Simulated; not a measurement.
## The energy per atom of Cl2 molecule

A reference phase for chemical potentials: Cl2 molecule.

Program: the unnamed code. Level of theory: plane-wave PAW DFT, wPBEh; relaxation of a reference phase for chemical potentials; PAW set soft_1. Results are calculated unless marked as measured.

### 1. The starting structure

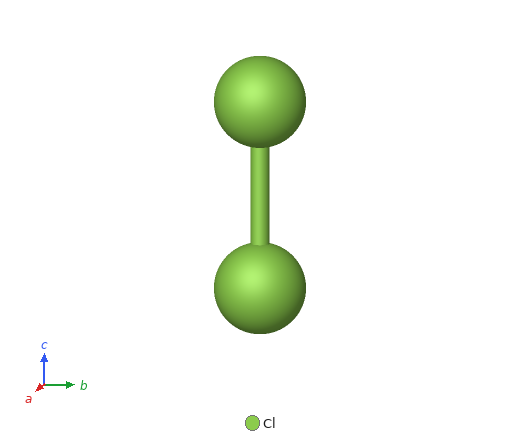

The cell as given, slightly off an axis (chlorine green).

The cell holds 2 atoms: 2 Cl. Cell: a = 12.000 Å, b = 12.500 Å, c = 13.000 Å, α = 90.0°, β = 90.0°, γ = 90.0°. Vacuum lies along a, b and c.

### 2. Reference phase

The atoms that the input leaves free are moved downhill until their forces fall under the threshold; the cell stays fixed.

File Cl.wpbeh/input.yaml:

```yaml
crystal:
  lattice:
    - [12.0, 0.0, 0.0]
    - [0.0, 12.5, 0.0]
    - [0.0, 0.0, 13.0]
  atoms:
    - { symbol: Cl, position: [0.45, 0.47, 0.4234983843] }
    - { symbol: Cl, position: [0.45, 0.47, 0.5765016157] }
basis:
  ecutwfc: 420
  xc_grid: 2
hamiltonian:
  xc: wpbeh
  pseudopotentials: { kind: paw, paw: { folder: soft_1 } }
kpoints:
  mp_grid: { grid: [1, 1, 1] }
scf:
  occupations: { method: fixed }
  max_iter: 150
output:
  forces: true
relax:
  f_tol: 0.01
  max_steps: 60
checkpoint:
  write: "../Cl.wpbeh.run"
  compress: false
  write_wavefunctions: false
  write_every: 100000
```

Run with:

```sh
$ dft run input.yaml --threads 8 --pin off --max-ram 13189MiB --backend cpu --events-out ev --progress --plain --runs-dir out
```

Numbers of over 12 decimals in the logs are rounded to 6 here.

The log of the run:

```text
[... repeated set-up lines and file paths are left out, and long positions are rounded to six places ...]
Engine: dft, x86_64-unknown-linux-gnu
Pseudopotentials: kind: paw
Pseudopotential: Cl, paw, valence charge 7, recommended cutoff 420 eV (normal), soft_1/Cl.paw
Functional definition: wPBEh
  parameter a = 0.25
  parameter omega = 0.11/bohr
  exchange = wpbe_x - a*pbe_x_sr(omega) + a*exact_x_sr(omega)
  correlation = pbe_c
davidson cushion auto → on  (no smearing: the cushion is to keep the highest requested band from converging to the state above it; pin scf.eigensolver.cushion to override)
Crystal: 2 atoms, lattice volume = 1950.000 Å³
Basis set: ecut = 420 eV, 38063 PW (Γ), exchange–correlation on 162×180×180 points (8 copies of the dense FFT grid, shifted against one another)
Bands: 11, of which v1, the nominal top of the filled ones, is band 7 counted from 1 (6 counted from 0)
Symmetry: 8 space group operations
Space group: Pmmm (ITA 47), of the structure as read, at distance tolerance 1.2e-4 Å
k-points: 1
Non-local potential: Cl, projectors of the file, l = 0: 2, l = 1: 2, l = 2: 1
PAW form: soft (Blöchl's): semilocal exchange-correlation on the pseudo side does not see the compensation charge
PAW frozen core: Cl, regenerated for the run's functional, and the local potential with it (the file was generated under x = pbe(κ = 0.804, μ = 0.219515), c = pbe(β = 0.066725))
PAW one-centre angular grid: Cl, 110 points (default); XC on 64 Gauss nodes
Initial density: superposition of atomic densities (neutral atoms: chi_scale 0, normalization atom)
Initial wavefunctions: pseudopotential atomic-orbital guess
Functional: x = wpbeh, c = pbe(β = 0.066725), warm-up for x = wpbeh + 0.25 (exact − pbe) at short range (hse, ω = 0.207870 Å⁻¹), c = pbe(β = 0.066725); HSE06 as its authors and Libxc compose it (pw.x's `hse`: `xc: hse06`)
iter 1 solved again at ethr=5.36e-3 eV; its pass at ethr=1.00e-1 eV (dr2=7.51e-1 eV) is discarded
SCF iter   1: F=—  HF=-2160.653195 eV  |F-HF|=—  |Δ(HF+E_count)|=         —  Δρ=8.53e-3  dr2=7.83e-1  ethr=5.36e-3  ⟨swp⟩=12.0  Hψ=87  notcnv=0
preconditioner: auto → none  [insulator: Δε(μ)=3.548 eV  Ē_g=8.521 eV  n_scr=56 (ndim 8)  ℏωp=2.7 eV  f_vac=0.923]
SCF iter   2: F=—  HF=-2160.390676 eV  |F-HF|=—  |Δ(HF+E_count)|=   2.63e-1  Δρ=3.52e-3  dr2=1.24e-1  ethr=5.36e-3  ⟨swp⟩=5.0  Hψ=29  notcnv=0
iter 3 solved again at ethr=1.83e-5 eV; its pass at ethr=8.88e-4 eV (dr2=2.57e-3 eV) is discarded
SCF iter   3: F=—  HF=-2160.351077 eV  |F-HF|=—  |Δ(HF+E_count)|=   3.96e-2  Δρ=3.02e-4  dr2=1.73e-3  ethr=1.83e-5  ⟨swp⟩=9.0  Hψ=75  notcnv=0
eigensolver tolerance schedule: the retry pair's looser diagonalisation over-reported the residual by 0.48 of it (diagonalisation noise at 0.49 of the residual, at the tolerance the schedule requests for it); [...]
SCF iter   4: F=—  HF=-2160.350603 eV  |F-HF|=—  |Δ(HF+E_count)|=   4.74e-4  Δρ=8.73e-5  dr2=1.50e-4  ethr=1.24e-5  ⟨swp⟩=4.0  Hψ=35  notcnv=0
SCF iter   5: F=—  HF=-2160.350653 eV  |F-HF|=—  |Δ(HF+E_count)|=   5.01e-5  Δρ=2.36e-5  dr2=5.69e-6  ethr=1.07e-6  ⟨swp⟩=4.0  Hψ=37  notcnv=0  defer=2
SCF iter   6: F=—  HF=-2160.350654 eV  |F-HF|=—  |Δ(HF+E_count)|=   9.19e-7  Δρ=6.31e-6  dr2=5.66e-7  ethr=4.07e-8  ⟨swp⟩=4.0  Hψ=39  notcnv=0  defer=3
SCF iter   7: F=-2160.350654 eV  HF=-2160.350654 eV  |F-HF|=2.92e-8  |Δ(HF+E_count)|=   5.83e-8  Δρ=2.01e-6  dr2=6.79e-8  ethr=4.04e-9  ⟨swp⟩=3.0  Hψ=29  notcnv=0  defer=3
SCF 1 converged in 7 iterations: F = -2160.350654 eV  dr2 = 6.79e-8
  greatest PAW one-centre occupation: 0.910 electrons in one spin orbital (limit 2), on the Cl atom at site 1 (counted from 0), in its partial waves of l = 0
Initial density: handed on by an earlier stage of this run
Initial wavefunctions: those handed on with the density
Functional: x = wpbeh + 0.25 (exact − pbe) at short range (hse, ω = 0.207870 Å⁻¹), c = pbe(β = 0.066725); HSE06 as its authors and Libxc compose it (pw.x's `hse`: `xc: hse06`)
Exchange kernel: α = 0.2500, screened, ω = 0.2079 Å⁻¹, Wigner–Seitz truncation, v(0) = 990.6604 eV·Å³, q-mesh 1×1×1, nearest image of the exchange supercell L = 12.00 Å, pair-density grid 50×50×54, without the augmentation charges, whose exchange is taken in [...]
Frozen-core exchange: fock
iter 1 solved again at ethr=2.91e-5 eV; its pass at ethr=1.00e-1 eV (dr2=4.08e-3 eV) is discarded
SCF iter   1: F=—  HF=-2161.583476 eV  |F-HF|=—  |Δ(HF+E_count)|=         —  Δρ=6.68e-4  dr2=4.42e-3  ethr=2.91e-5  ⟨swp⟩=8.0  Hψ=79  notcnv=0
SCF iter   2: F=—  HF=-2161.581870 eV  |F-HF|=—  |Δ(HF+E_count)|=   1.61e-3  Δρ=2.88e-4  dr2=9.05e-4  ethr=2.87e-5  ⟨swp⟩=2.0  Hψ=26  notcnv=0
SCF iter   3: F=—  HF=-2161.584020 eV  |F-HF|=—  |Δ(HF+E_count)|=   2.15e-3  Δρ=7.97e-5  dr2=6.99e-5  ethr=5.23e-6  ⟨swp⟩=5.0  Hψ=36  notcnv=0
SCF iter   4: F=—  HF=-2161.583996 eV  |F-HF|=—  |Δ(HF+E_count)|=   2.31e-5  Δρ=1.24e-5  dr2=5.52e-6  ethr=4.63e-7  ⟨swp⟩=5.0  Hψ=38  notcnv=0
SCF iter   5: F=—  HF=-2161.584017 eV  |F-HF|=—  |Δ(HF+E_count)|=   2.07e-5  Δρ=1.04e-5  dr2=1.27e-6  ethr=2.90e-8  ⟨swp⟩=8.0  Hψ=45  notcnv=0
SCF iter   6: F=-2161.584016 eV  HF=-2161.584017 eV  |F-HF|=3.15e-7  |Δ(HF+E_count)|=   4.52e-7  Δρ=2.04e-6  dr2=1.06e-7  ethr=8.82e-9  ⟨swp⟩=3.0  Hψ=29  notcnv=0
SCF 2 stopped early in 6 iterations: F = -2161.584016 eV  dr2 = 1.06e-7
  Residual-converged pass: ⟨swp⟩=4.0  Hψ=33  notcnv=0  max |occ|·‖R‖ = 6.2e-6 eV (tolerance 6.7e-6 eV)  dr2=9.81e-8  dr2_onsite=7.23e-10  max |Δocc| = 0.0e0
hybrid outer 1: dexx = +2.738e-3 eV, tail = 2.55e-6 eV
SCF iter   1: F=—  HF=-2161.584002 eV  |F-HF|=—  |Δ(HF+E_count)|=         —  Δρ=2.69e-6  dr2=1.08e-7  ethr=9.10e-8  ⟨swp⟩=3.0  Hψ=29  notcnv=0
SCF iter   2: F=—  HF=-2161.584002 eV  |F-HF|=—  |Δ(HF+E_count)|=   1.90e-8  Δρ=1.35e-6  dr2=2.38e-8  ethr=6.08e-10  ⟨swp⟩=5.0  Hψ=37  notcnv=0  defer=2
SCF iter   3: F=—  HF=-2161.584002 eV  |F-HF|=—  |Δ(HF+E_count)|=   1.81e-8  Δρ=5.91e-7  dr2=1.31e-8  ethr=1.54e-10  ⟨swp⟩=6.0  Hψ=43  notcnv=0  defer=1
SCF iter   4: F=-2161.584002 eV  HF=-2161.584002 eV  |F-HF|=2.92e-10  |Δ(HF+E_count)|=   4.66e-9  Δρ=1.25e-7  dr2=4.15e-10  ethr=9.05e-11  ⟨swp⟩=4.0  Hψ=35  notcnv=0  defer=1
SCF 3 converged in 4 iterations: F = -2161.584002 eV  dr2 = 4.15e-10
  Residual-converged pass: ⟨swp⟩=4.0  Hψ=30  notcnv=0  max |occ|·‖R‖ = 8.8e-7 eV (tolerance 8.9e-7 eV)  dr2=4.23e-10  dr2_onsite=4.81e-12  max |Δocc| = 0.0e0
hybrid outer 2: dexx = +2.765e-8 eV, tail = 1.25e-9 eV, Δε = 1.09e-3 eV (about 2.61e-5 eV left of the loop's levels), ΔF = 6.09e-3 eV/Å (tail 5.01e-4)
relax step   1: F+E_penalty+E_count = -2161.58400157 eV  Δ(F+E_penalty+E_count) = +0.000e0 eV  max|allowed force component| = 1.780e-1 eV/Å  Δτ_max = 0.0000 Å  (17 SCF iters, accepted)
[... the SCF cycles and remarks between the steps are left out from here to the last step ...]
relax step   2: F+E_penalty+E_count = -2161.58476459 eV  Δ(F+E_penalty+E_count) = -7.630e-4 eV  max|allowed force component| = 4.259e-3 eV/Å  Δτ_max = 0.0042 Å  (8 SCF iters, dr2 threshold 1.98e-6 eV, accepted)
iter 1 solved again at ethr=1.64e-10 eV; its pass at ethr=1.00e-1 eV (dr2=2.30e-8 eV) is discarded
SCF iter   1: F=—  HF=-2161.584765 eV  |F-HF|=—  |Δ(HF+E_count)|=         —  Δρ=1.60e-6  dr2=3.46e-8  ethr=1.64e-10  ⟨swp⟩=8.0  Hψ=51  notcnv=0
SCF iter   2: F=-2161.584765 eV  HF=-2161.584765 eV  |F-HF|=4.96e-11  |Δ(HF+E_count)|=   7.57e-9  Δρ=5.83e-7  dr2=5.98e-9  ethr=1.64e-10  ⟨swp⟩=4.0  Hψ=38  notcnv=0  defer=3
SCF 6 converged in 2 iterations: F = -2161.584765 eV  dr2 = 5.98e-9
  Residual-converged pass: ⟨swp⟩=2.0  Hψ=22  notcnv=0  max |occ|·‖R‖ = 4.0e-6 eV (tolerance 6.7e-6 eV)  dr2=5.94e-9  dr2_onsite=3.03e-10  max |Δocc| = 0.0e0
hybrid outer 1: dexx = +4.049e-10 eV, tail = 6.44e-9 eV
SCF iter   1: F=—  HF=-2161.584765 eV  |F-HF|=—  |Δ(HF+E_count)|=         —  Δρ=5.82e-7  dr2=3.21e-9  ethr=2.30e-10  ⟨swp⟩=5.0  Hψ=32  notcnv=0
SCF iter   2: F=-2161.584765 eV  HF=-2161.584765 eV  |F-HF|=1.06e-10  |Δ(HF+E_count)|=  1.11e-10  Δρ=2.79e-7  dr2=5.60e-10  ethr=2.29e-11  ⟨swp⟩=3.0  Hψ=29  notcnv=0  defer=3
SCF 7 converged in 2 iterations: F = -2161.584765 eV  dr2 = 5.60e-10
  Residual-converged pass: ⟨swp⟩=4.0  Hψ=29  notcnv=0  max |occ|·‖R‖ = 8.1e-7 eV (tolerance 8.6e-7 eV)  dr2=5.84e-10  dr2_onsite=8.88e-11  max |Δocc| = 0.0e0
hybrid outer 2: dexx = +8.093e-12 eV, tail = 1.28e-9 eV, Δε = 3.18e-5 eV (about 1.33e-4 eV left of the loop's levels), ΔF = 1.75e-4 eV/Å (tail 1.38e-4)
relax step   3: F+E_penalty+E_count = -2161.58476459 eV  Δ(F+E_penalty+E_count) = -3.610e-9 eV  max|allowed force component| = 3.787e-3 eV/Å  Δτ_max = 0.0000 Å  (4 SCF iters, accepted)
hybrid SCF converged: 2 outer / 4 inner (+0 warm-up), last move |dexx| = 8.09e-12 eV, tail = 1.28e-9 eV
Stability not checked: this state was not tested for a lower state beside it, because the functional holds exact exchange (a hybrid, or Hartree-Fock), whose exchange loop this test does not read (fock_operator; see scf.lower_state_search)
Free energy (F): -2161.584765 eV
Harris-Foulkes:  -2161.584765 eV  (|F-HF|=1.06e-10)
Internal energy: -2161.584765 eV  (E = F + TS)
E sigma→0 (E₀):  -2161.584765 eV
Fermi energy:    -8.055539 eV
--- Per-component energies (eV) ---
  E_band       = -195.011961
  E_kinetic    = 303.246047
  E_local      = -1759.629194  (includes V_loc(G=0)·N_el)
  E_nonlocal   = 62.482639
  E_hartree    = 727.158074
  E_xc         = -170.808412
  E_vxc        = -183.688085  (∫ρ·V_xc dr)
  E_exx        = -30.017510  (= α·E_x^exact, valence–valence)
  E_paw        = -1332.668825  (= ΣΔE_a)
  E_vpaw       = -11.704663  (= ΣTr[D̂ρ^β])
  E_aug_tail   = 0.000215  (compensation charges beyond the density's cutoff)
  E_ewald      = 38.814063
  E_core_change = -0.161861  (= ΣΔE_core)
  E_smearing   = -0.000000  (= −TS)
  E_closure    = 0.000000  (closes the sum)
  Σ components = -2161.584765   (vs F -2161.584765, Δ=0.00e0)
--- Forces (eV/Å), atoms counted from 1 ---
  atom   1  Cl    -0.00000000    -0.00000000     0.00378739
  atom   2  Cl    -0.00000000    -0.00000000    -0.00378739
  max |Σ_I F_I| component: 8.27e-25 eV/Å
--- Band table (eV) ---
  k-point 0: bands = ["-25.7050", "-21.0049", "-12.7026", "-10.9912", "-10.9912", "-8.0555", "-8.0555", "-3.2670", "-0.1833"]
  guard bands above this table: 2 of the run's 11 bands. The solve was not asked for them (output.publish_guard_bands: true or output.eigenvalues: true publishes all)
--- Relaxed structure (3 steps of the walk, 3 accepted, 0 SCFs on fresh bases) ---
  F+E_penalty+E_count = -2161.58476459 eV   max|allowed force component| = 3.787e-3 eV/Å
  atoms:
    - { symbol: Cl, position: [0.45, 0.470000, 0.423819] }
    - { symbol: Cl, position: [0.45, 0.470000, 0.576181] }
```

It took 4.2 s on 8 threads of AMD EPYC 9B45 (Zen 5), shared host; peak memory 1.6 GiB; 22 s of CPU time.

Relaxation path:

| step | energy less that of the first step (eV) | largest force component (eV/Å) |
| --- | --- | --- |
| 1 | 0.0000 | 0.1780 |
| 2 | -0.0008 | 0.0043 |
| 3 | -0.0008 | 0.0038 |

Forces are held to the 8 operations that the run works with; a distortion that breaks them can't arise in this run.

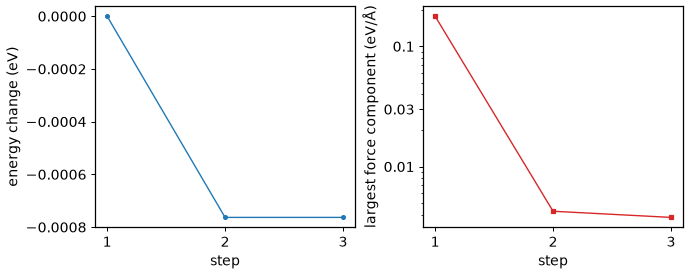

Energy and largest force along the relaxation.

This step gave:

- energy per atom on the program's zero: -1080.7924 eV

The relaxation ends 0.4 meV an atom lower, with a largest force component of 0.0038 eV/Å.

### 3. What came out

```
bond length : 1.981 Å
```

**Reading.** The energy fell by 0.001 eV; the atoms end within 0.005 Å of the sites as typed. The energy per atom is on the program's own zero and has a meaning only in differences between runs alike.

[Logs are printed without paths, hosts, clocks, repeated set-up lines and the standing remarks that a program may print on its own settings, such as how far it seeks lower states.]

[Elemental Th, Pa, Ac and Ra were run at their measured lattice, without relaxation.]

[Hosts, paths, dates, database ids (printed as entryN), source tags and the programs' standing remarks are cut or masked in the printed files.]
